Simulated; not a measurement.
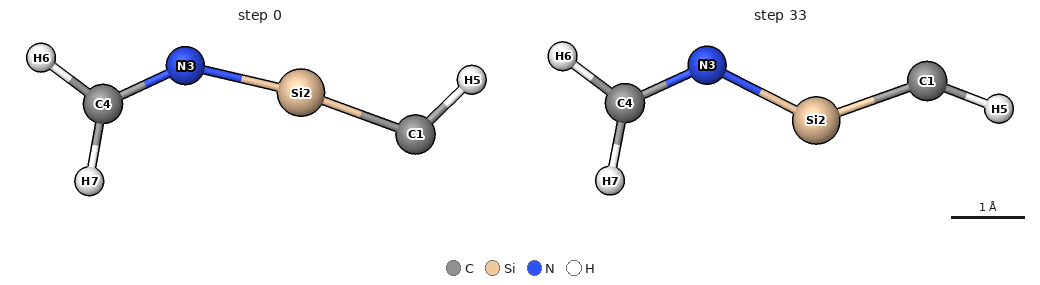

The structure of C2H3NSi before (left) and after (right) a relaxation, at one scale.

A ball-and-stick model, seen face on.

All numbers below come from RKS PBE0-D4/def2-TZVP. Set-up: force threshold 0.005 eV/Å; at most 200 steps.

Summarise the run.

Over 28 accepted moves (33 points after the start) the energy falls by 9.47 kcal/mol. Largest force component: 1.6 eV/Å at the start, 0.0015 eV/Å at the end. The line search rejected the trial steps at points 4, 9, 20, 27, 31 of the run, counted from 0. The atom that moves furthest after the best rigid fit is C1 (0.75 Å). By element the largest moves are C 0.75 Å, H 0.42 Å, Si 0.39 Å, N 0.02 Å. Some distances before and after: C1–Si2 1.712 → 1.644 Å, Si2–N3 1.666 → 1.718 Å, C1–H5 1.091 → 1.081 Å, C4–H6 1.086 → 1.094 Å. Bond angles that change, for instance: C1–Si2–N3 173.1° → 133.9°, Si2–C1–H5 115.9° → 139.6°, Si2–N3–C4 142.1° → 128.8°. Cost: 2.3 min on 2 threads of Intel Xeon Platinum 8175M @ 2.50GHz, with other jobs on the host.
